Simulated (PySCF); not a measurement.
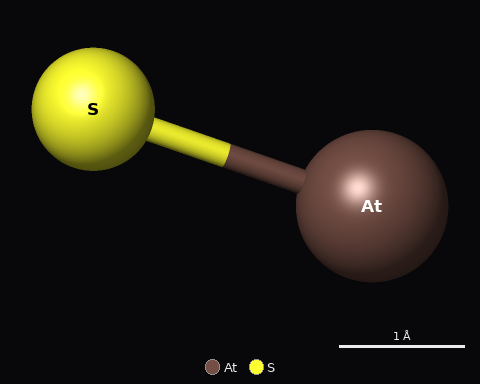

A diatomic species, drawn at its CCSD(T)/def2-SVP (UHF) bond length. The species has charge +1 and is a spin triplet. Singly occupied orbitals: π↑↑. Program: PySCF 2.14.0; At def2-SVP with ECP60, S def2-SVP; scalar-relativistic core potentials.

Give the equilibrium distance, the harmonic wavenumber and the dissociation energy to ground-configuration atoms with CCSD(T)/def2-SVP (UHF).

The species is SAt⁺.

```csv
level,r_e (Å),ω_e (cm⁻¹),D_e (eV)
CCSD(T)/def2-SVP (UHF),2.395,381,2.72
```

The run warned: large T1 diagnostic.
